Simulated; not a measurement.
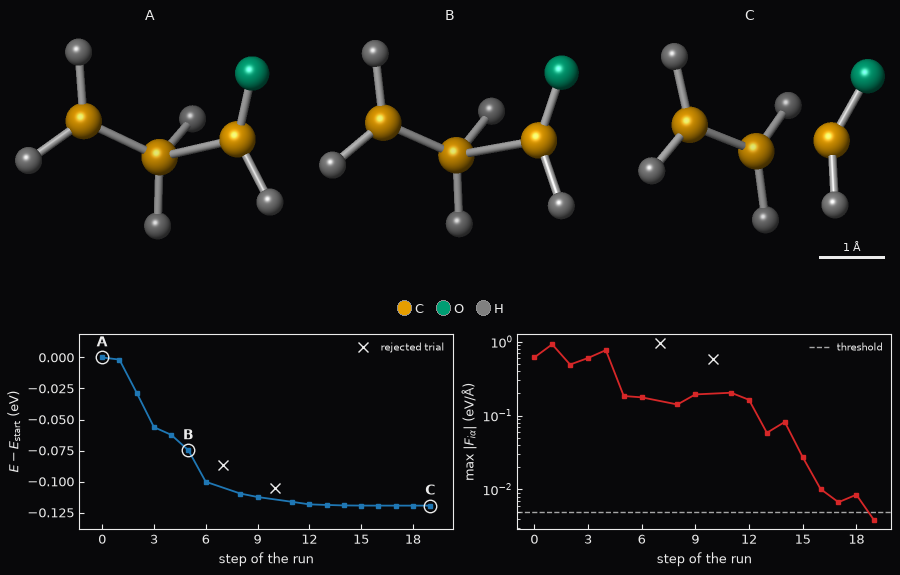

Frames of a relaxation of C₃H₅O (charge +1), marked on the history of the run. The picture is a ball-and-stick view, seen from a free direction.

All numbers below come from RKS PBE0-D4/def2-TZVP. Settings: force threshold 0.005 eV/Å; at most 200 steps.

### What happens along the run?

After 17 accepted moves (19 points after the start) the energy has fallen by 0.119 eV. The largest force component goes from 0.61 to 0.0038 eV/Å. The line search rejected the trial steps at points 7, 10 of the run. An H atom moves most after the best rigid fit: 0.73 Å. By element the largest moves are H 0.73 Å, O 0.35 Å, C 0.30 Å. Near-neighbour distances that change, for instance: C–C 1.662 → 1.933 Å, C–C 2.470 → 2.323 Å, C–C 1.386 → 1.364 Å, C–H 1.100 → 1.086 Å. Bond angles that change, for instance: O–C–H 130.2° → 136.4°, C–C–H 115.1° → 120.3°, H–C–H 112.5° → 117.1°. From step 0 to 5: an H atom moves most (0.27 Å), energy −0.075 eV. From step 5 to 19: an H atom moves most (0.48 Å), energy −0.045 eV.

Time and hardware: the PBE0-D4/def2-TZVP relaxation behind this (9 atoms in its input) took 58 s of wall time on 2 threads of Arm Neoverse V1. The command was `dft run in.yaml --threads 2 --pin off --events-out ev --progress --plain --max-ram 4352MiB`. The host was shared, and the program was a development build.
